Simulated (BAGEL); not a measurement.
# AlPH6 (Al(PH3)H3): HF/STO-3G (density fitting with qzvpp-jkfit)

Aim: the energy change on altering one bond length of AlPH6 (Al(PH3)H3) at HF/STO-3G (density fitting with qzvpp-jkfit), from 2 runs. 

The results are computed with BAGEL 1.2.2.

1 further run of the same task is left out (it didn't finish).

## 1. The structure to begin with

The species is AlPH6 (8 atoms), meant as a singlet with charge 0. As SMILES, `[H][Al]([H])([H])<-[PH3]`. The shape comes from GFN2-xTB, which is rough for such elements, and wasn't checked as a minimum.

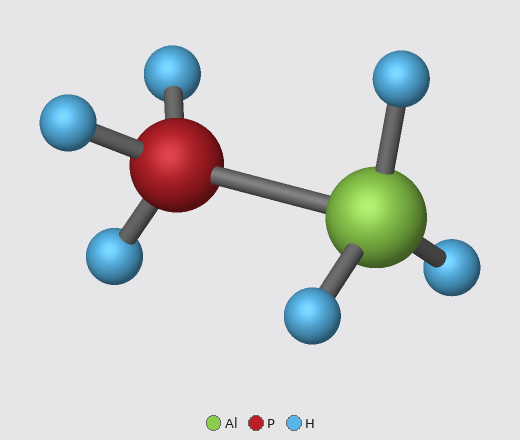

The structure, seen from a chosen angle (aluminium green, phosphorus red, hydrogen blue).

## 2. The energy at HF/STO-3G (density fitting with qzvpp-jkfit)

input.json reads:

```json
{ "bagel": [

{
  "title": "molecule",
  "basis": "sto-3g",
  "df_basis": "qzvpp-jkfit",
  "angstrom": true,
  "geometry": [
    { "atom": "Al", "xyz": [   -0.004720,    0.010610,   -1.471770 ] },
    { "atom": "P", "xyz": [   -0.004240,   -0.001220,    1.038800 ] },
    { "atom": "H", "xyz": [    0.670990,    0.952590,    1.777140 ] },
    { "atom": "H", "xyz": [    0.509580,   -1.071000,    1.747700 ] },
    { "atom": "H", "xyz": [   -1.162200,    0.080150,    1.789520 ] },
    { "atom": "H", "xyz": [    1.557000,   -0.010290,   -1.624410 ] },
    { "atom": "H", "xyz": [   -0.766580,    1.371240,   -1.623740 ] },
    { "atom": "H", "xyz": [   -0.799830,   -1.332080,   -1.633240 ] }
  ]
},
{ "title": "hf" },
{ "title": "print", "file": "orbitals.molden", "orbitals": true }

]}
```

On the command line:

```bash
$ BAGEL_NUM_THREADS=1 BAGEL input.json > input.out
```

Standard output:

```text
* using 1 threads per process

  ===============================================================
  ===============================================================

  *** Geometry ***

  { "atom" : "Al", "xyz" : [     -0.008920,      0.020050,     -2.781242 ] },
  { "atom" : "P", "xyz" : [     -0.008012,     -0.002305,      1.963047 ] },
  { "atom" : "H", "xyz" : [      1.267987,      1.800134,      3.358308 ] },
  { "atom" : "H", "xyz" : [      0.962967,     -2.023897,      3.302674 ] },
  { "atom" : "H", "xyz" : [     -2.196240,      0.151462,      3.381703 ] },
  { "atom" : "H", "xyz" : [      2.942304,     -0.019445,     -3.069690 ] },
  { "atom" : "H", "xyz" : [     -1.448626,      2.591268,     -3.068424 ] },
  { "atom" : "H", "xyz" : [     -1.511460,     -2.517266,     -3.086376 ] },

  Number of auxiliary basis functions:      364

  Since a DF basis is specified, we compute 2- and 3-index integrals:
    o Being stored without compression. Storage requirement is 0.002 GB

  Number of basis functions:       24
  Number of electrons      :       34

    * METHOD: MOLECULE                             0.07

  *** RHF ***

  === Nuclear Repulsion ===
    87.7767792756

      * DIIS with orbital gradients will be used.

  === RHF iteration (sto-3g) ===
      0       -579.35982292          0.00905423           0.01
      1       -579.38450656          0.00212932           0.01
      2       -579.38601523          0.00034229           0.01
      3       -579.38605561          0.00002338           0.01
      4       -579.38605577          0.00000279           0.01
      5       -579.38605578          0.00000036           0.01
      6       -579.38605578          0.00000003           0.01
      7       -579.38605578          0.00000000           0.01
    * SCF iteration converged.

    * Permanent dipole moment:
           (    0.001289,     0.004750,    -1.508265) a.u.

    * METHOD: HF                                   0.09

    * METHOD: PRINT                                0.00

  ===============================================================
```

Run time: 0.28 s. Hardware: 1 thread of Arm Neoverse V2, shared host.

## 3. The distorted shape, same level

job.json reads:

```json
{ "bagel": [

{
  "title": "molecule",
  "basis": "sto-3g",
  "df_basis": "qzvpp-jkfit",
  "angstrom": true,
  "geometry": [
    { "atom": "Al", "xyz": [      -0.544907,      -0.752443,      -2.062446 ] },
    { "atom": "P", "xyz": [      -0.544427,      -0.764273,       0.448124 ] },
    { "atom": "H", "xyz": [       0.670990,       0.952590,       1.777140 ] },
    { "atom": "H", "xyz": [      -0.030607,      -1.834053,       1.157024 ] },
    { "atom": "H", "xyz": [      -1.702387,      -0.682903,       1.198844 ] },
    { "atom": "H", "xyz": [       1.016813,      -0.773343,      -2.215086 ] },
    { "atom": "H", "xyz": [      -1.306767,       0.608187,      -2.214416 ] },
    { "atom": "H", "xyz": [      -1.340017,      -2.095133,      -2.223916 ] }
  ]
},

{ "title": "hf" },

{ "title": "print", "file": "orbitals.molden", "orbitals": true }

]}
```

On the command line:

```bash
$ BAGEL_NUM_THREADS=1 BAGEL job.json > job.out
```

Standard output:

```text
* using 1 threads per process

  ===============================================================
  ===============================================================

  *** Geometry ***

  { "atom" : "Al", "xyz" : [     -1.029725,     -1.421911,     -3.897458 ] },
  { "atom" : "P", "xyz" : [     -1.028818,     -1.444267,      0.846832 ] },
  { "atom" : "H", "xyz" : [      1.267987,      1.800134,      3.358308 ] },
  { "atom" : "H", "xyz" : [     -0.057839,     -3.465858,      2.186458 ] },
  { "atom" : "H", "xyz" : [     -3.217045,     -1.290500,      2.265487 ] },
  { "atom" : "H", "xyz" : [      1.921498,     -1.461406,     -4.185906 ] },
  { "atom" : "H", "xyz" : [     -2.469432,      1.149307,     -4.184640 ] },
  { "atom" : "H", "xyz" : [     -2.532265,     -3.959228,     -4.202592 ] },

  Number of auxiliary basis functions:      364

  Since a DF basis is specified, we compute 2- and 3-index integrals:
    o Being stored without compression. Storage requirement is 0.002 GB

  Number of basis functions:       24
  Number of electrons      :       34

    * METHOD: MOLECULE                             0.07

  *** RHF ***

  === Nuclear Repulsion ===
    84.5705033591

      * DIIS with orbital gradients will be used.

  === RHF iteration (sto-3g) ===
      0       -579.06744284          0.01638054           0.01
      1       -579.12371761          0.01034721           0.01
      2       -579.15011515          0.00126267           0.01
      3       -579.15073234          0.00025034           0.01
      4       -579.15076457          0.00010104           0.01
      5       -579.15077095          0.00001961           0.01
      6       -579.15077112          0.00000268           0.01
      7       -579.15077112          0.00000044           0.01
      8       -579.15077112          0.00000009           0.01
      9       -579.15077112          0.00000002           0.01
     10       -579.15077112          0.00000000           0.01
    * SCF iteration converged.

    * Permanent dipole moment:
           (    0.103849,     0.152805,    -1.395204) a.u.

    * METHOD: HF                                   0.11

    * METHOD: PRINT                                0.00

  ===============================================================
```

It took 0.3 s on 1 thread of Arm Neoverse V2, shared host.

## 4. Summary of results

Level: HF/STO-3G (density fitting with qzvpp-jkfit).

| quantity | value |
| --- | --- |
| first shape: total energy | -579.38606 Eh |
| first shape: dipole moment | 3.83 D |
| first shape: HOMO energy | -8.30 eV |
| first shape: LUMO energy | 11.58 eV |
| first shape: HOMO–LUMO gap | 19.88 eV |
| distorted shape: total energy | -579.15077 Eh |
| distorted shape: dipole moment | 3.58 D |
| distorted shape: HOMO energy | -7.36 eV |
| distorted shape: LUMO energy | 2.28 eV |
| distorted shape: HOMO–LUMO gap | 9.64 eV |
| energy change with the P2–H3 bond stretched from 1.382 to 2.488 Å | 6.402 eV |

**Reading.** One bond (distorted shape) is far stretched, which a spin-restricted single reference describes badly; a broken-symmetry solution may lie lower. With the P2–H3 bond stretched from 1.382 to 2.488 Å the energy rises by 6.40 eV (148 kcal/mol). The first shape isn't relaxed at this level, so the change isn't measured from a minimum. A restricted reference can't describe the breaking bond well at this length. The minimal basis adds a large error of its own.
